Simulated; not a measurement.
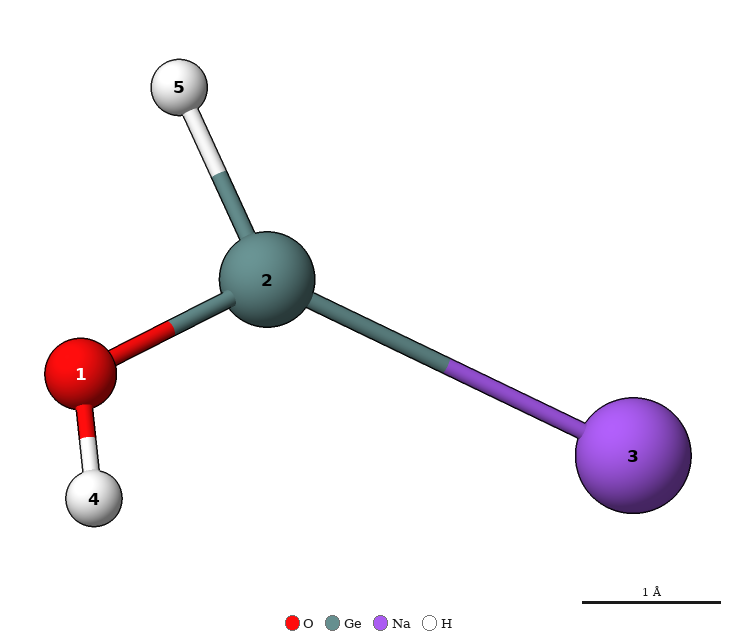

The view is orthographic, and the bar gives the scale. State: charge +1, singlet. The geometry was computed by an optimisation with PBE0-D4/def2-TZVP. No frequency run is at hand to confirm it as a minimum.

Give an XYZ file in the frame of the picture: x to the right, y up, z towards the viewer, origin at the mean of the atomic positions.

```xyz
5
GeH2NaO
O   -1.24  -0.25   0.64
Ge   0.12   0.43  -0.22
Na   2.78  -0.85  -0.88
H   -1.14  -1.16   0.96
H   -0.52   1.83  -0.49
```

Cost: the PBE0-D4/def2-TZVP relaxation behind this (5 atoms in its input) took 34 s (wall time) on 2 threads of Arm Neoverse V1. The host was shared, and the program was a development build.
